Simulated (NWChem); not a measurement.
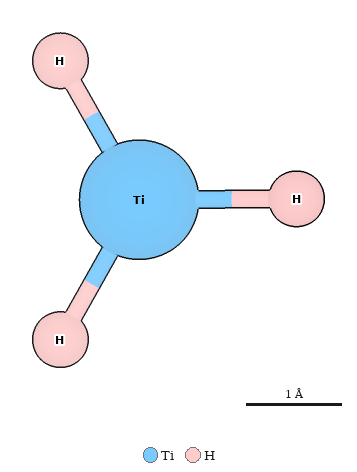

*The structure as given in the input (ball-and-stick view, seen at a tilt). Sticks mark near contacts.*

Bond lengths as drawn: H–Ti 1.70 Å.

**TiH3: property calculation (part 1 of 2)**

TiH3, multiplicity 2, SMILES [H][Ti]([H])[H], computed with B1B95/pc-2, UKS, dispersion D3(BJ) (NWChem 7.3.0).

The geometry comes from this level: GFN2-xTB.

**Log**
```
Northwest Computational Chemistry Package (NWChem) 7.3.0
             --------------------------------------------------------

           Job information
           ---------------

    nwchem branch   = 7.3.0
    use scalapack   = T
    input           = input.nw
    prefix          = input.
    data base       = ./input.db
    status          = startup
    nproc           =        1

           Memory information
           ------------------

    heap     =     28835840 doubles =      220.0 Mbytes
    stack    =    115343357 doubles =      880.0 Mbytes
    global   =    144179200 doubles =     1100.0 Mbytes (distinct from heap & stack)
    total    =    288358397 doubles =     2200.0 Mbytes
    verify   = yes
    hardfail = no

           Directory information
           ---------------------

  0 permanent = .
  0 scratch   = .

                                NWChem Input Module
                                -------------------

                                  H3Ti properties
                                  ---------------

 Scaling coordinates for geometry "geometry" by  1.889725989
 (inverse scale =  0.529177249)

 D3H symmetry detected

                             Geometry "geometry" -> ""
                             -------------------------

 Output coordinates in angstroms (scale by  1.889725989 to convert to a.u.)

  No.       Tag          Charge          X              Y              Z
 ---- ---------------- ---------- -------------- -------------- --------------
    1 Ti                  22.0000     0.00000000     0.00000000     0.00000000
    2 H                    1.0000     1.19858761     1.19858761     0.00000000
    3 H                    1.0000    -1.63730112     0.43871351     0.00000000
    4 H                    1.0000     0.43871351    -1.63730112     0.00000000

      Atomic Mass
      -----------

      Ti                45.948000
      H                  1.007825

 Effective nuclear repulsion energy (a.u.)      21.1451420960

            Nuclear Dipole moment (a.u.)
            ----------------------------
        X                 Y               Z
 ---------------- ---------------- ----------------
    -0.0000000000     0.0000000000     0.0000000000

      Symmetry information
      --------------------

 Group name             D3h
 Group number             27
 Group order              12
 No. of unique centers     2

      Symmetry unique atoms

     1    2

                                Z-matrix (user)
                                --------

 Units are Angstrom for bonds and degrees for angles

      Type          Name      I     J     K     L     M      Value
      ----------- --------  ----- ----- ----- ----- ----- ----------
    1 Stretch                  2     1                       1.69506
    2 Stretch                  3     1                       1.69506
    3 Bend                     3     1     2               120.00000
    4 Stretch                  4     1                       1.69506
    5 Bend                     4     1     2               120.00000
    6 Torsion                  4     1     2     3         180.00000

            XYZ format geometry
            -------------------
     4
 geometry
 Ti                    0.00000000     0.00000000     0.00000000
 H                     1.19858761     1.19858761     0.00000000
 H                    -1.63730112     0.43871351     0.00000000
 H                     0.43871351    -1.63730112     0.00000000

 ==============================================================================
                                internuclear distances
 ------------------------------------------------------------------------------
       center one      |      center two      | atomic units |  angstroms
 ------------------------------------------------------------------------------
    2 H                |   1 Ti               |     3.20320  |     1.69506
    3 H                |   1 Ti               |     3.20320  |     1.69506
    4 H                |   1 Ti               |     3.20320  |     1.69506
 ------------------------------------------------------------------------------
                         number of included internuclear distances:          3
 ==============================================================================

 ==============================================================================
                                 internuclear angles
 ------------------------------------------------------------------------------
        center 1       |       center 2       |       center 3       |  degrees
 ------------------------------------------------------------------------------
    2 H                |   1 Ti               |   3 H                |   120.00
    2 H                |   1 Ti               |   4 H                |   120.00
    3 H                |   1 Ti               |   4 H                |   120.00
 ------------------------------------------------------------------------------
                            number of included internuclear angles:          3
 ==============================================================================

 Summary of "ao basis" -> "" (spherical)
 ------------------------------------------------------------------------------
       Tag                 Description            Shells   Functions and Types
 ---------------- ------------------------------  ------  ---------------------
 *                            pc-2                    on all atoms

                              NWChem Property Module
                              ----------------------

                                  H3Ti properties

  itol2e modified to match energy
  convergence criterion.

                                 NWChem DFT Module
                                 -----------------

                                  H3Ti properties

                      Basis "ao basis" -> "ao basis" (spherical)
                      -----
  [basis functions not shown]

 Summary of "ao basis" -> "ao basis" (spherical)
 ------------------------------------------------------------------------------
       Tag                 Description            Shells   Functions and Types
 ---------------- ------------------------------  ------  ---------------------
 Ti                           pc-2                  16       56   6s4p3d2f1g
 H                            pc-2                   6       14   3s2p1d

 Summary of "ao basis" -> "ao basis" (spherical)
 ------------------------------------------------------------------------------
       Tag                 Description            Shells   Functions and Types
 ---------------- ------------------------------  ------  ---------------------
 Ti                           pc-2                  16       56   6s4p3d2f1g
 H                            pc-2                   6       14   3s2p1d

      Symmetry analysis of basis
      --------------------------

        a1'        19
        a1"         2
        a2'         5
        a2"        10
        e'         42
        e"         20

  Caching 1-el integrals
  Rotation of axis
  itol2e modified to match energy
  convergence criterion.

            General Information
            -------------------
          SCF calculation type: DFT
          Wavefunction type:  spin polarized.
          No. of atoms     :     4
          No. of electrons :    25
           Alpha electrons :    13
            Beta electrons :    12
          Charge           :     0
          Spin multiplicity:     2
          Use of symmetry is: on ; symmetry adaption is: on
          Maximum number of iterations:  50
          AO basis - number of functions:    98
                     number of shells:    34
          Convergence on energy requested:  1.00D-07
          Convergence on density requested:  1.00D-05
          Convergence on gradient requested:  5.00D-04

              XC Information
              --------------
                        B1B95 Method XC Functional
                     Hartree-Fock (Exact) Exchange  0.280
                    Becke 1988 Exchange Functional  0.720
                         B95 Correlation Potential  1.000

             Grid Information
             ----------------
          Grid used for XC integration:  fine
          Radial quadrature: Mura-Knowles
          Angular quadrature: Lebedev.
          Tag              B.-S. Rad. Rad. Pts. Rad. Cut. Ang. Pts.
          ---              ---------- --------- --------- ---------
          Ti                  1.40      140          10.0       974
          H                   0.35       60          11.0       590
          Grid pruning is: on
          Number of quadrature shells:   200
          Spatial weights used:  Erf1

          Convergence Information
          -----------------------
          Convergence aids based upon iterative change in
          total energy or number of iterations.
          Levelshifting, if invoked, occurs when the
          HOMO/LUMO gap drops below (HL_TOL):  1.00D-02
          DIIS, if invoked, will attempt to extrapolate
          using up to (NFOCK): 10 stored Fock matrices.

                    Damping( 0%)  Levelshifting(0.1)       DIIS
                  --------------- ------------------- ---------------
          dE  on:    start            ASAP                start
          dE off:    2 iters         50 iters            50 iters

      Screening Tolerance Information
      -------------------------------
          Density screening/tol_rho:  1.00D-11
          AO Gaussian exp screening on grid/accAOfunc:  16
          CD Gaussian exp screening on grid/accCDfunc:  20
          XC Gaussian exp screening on grid/accXCfunc:  20
          Schwarz screening/accCoul:  1.00D-08

      Dispersion Parameters
      ---------------------

           DFT-D3BJ Model
          s6 scale factor  :        1.000000000000
          s8 scale factor  :        1.450700000000
          a1 parameter     :        0.209200000000
          a2 parameter     :        5.554500000000
              vdW contrib  :       -0.002068052241

      Superposition of Atomic Density Guess
      -------------------------------------

 Sum of atomic energies:        -849.86598954

      Non-variational initial energy
      ------------------------------

 Total energy =    -849.426597
 1-e energy   =   -1206.340843
 2-e energy   =     335.769104
 HOMO         =      -0.019615
 LUMO         =       0.021593

   Symmetry analysis of molecular orbitals - initial alpha
   -------------------------------------------------------

  Numbering of irreducible representations:

     1 a1'         2 a1"         3 a2'         4 a2"         5 e'
     6 e"

  Orbital symmetries:

     1 a1'         2 a1'         3 e'          4 e'          5 a2"
     6 a1'         7 e'          8 e'          9 a2"        10 a1'
    11 e'         12 e'         13 a1'        14 e'         15 e'
    16 e"         17 e"         18 a2"        19 a1'        20 e'
    21 e'         22 a1'        23 e'

   Symmetry analysis of molecular orbitals - initial beta
   ------------------------------------------------------

  Numbering of irreducible representations:

     1 a1'         2 a1"         3 a2'         4 a2"         5 e'
     6 e"

  Orbital symmetries:

     1 a1'         2 a1'         3 e'          4 e'          5 a2"
     6 a1'         7 e'          8 e'          9 a2"        10 a1'
    11 e'         12 e'         13 a1'        14 e'         15 e'
    16 e"         17 e"         18 a2"        19 a1'        20 e'
    21 e'         22 a1'        23 e'

   Time after variat. SCF:      1.8
   Time prior to 1st pass:      1.8

 Grid_pts file          = ./input.gridpts.0
 Record size in doubles =  12289        No. of grid_pts per rec  =   3070
 Max. records in memory =     71        Max. recs in file   = *********

 Warning: spatial symmetry breaking: alpha =  4.00D-01

           Memory utilization after 1st SCF pass:
           Heap Space remaining (MW):        0.00                  12
          Stack Space remaining (MW):      115.34           115342420
```

Time and hardware: the NWChem run behind this (4 atoms in its input) took 35 s of wall time on one thread of Intel Xeon 6975P-C (Granite Rapids). Command: `nwchem input.nw > input.out`. The host was shared with other jobs, which can slow a run.
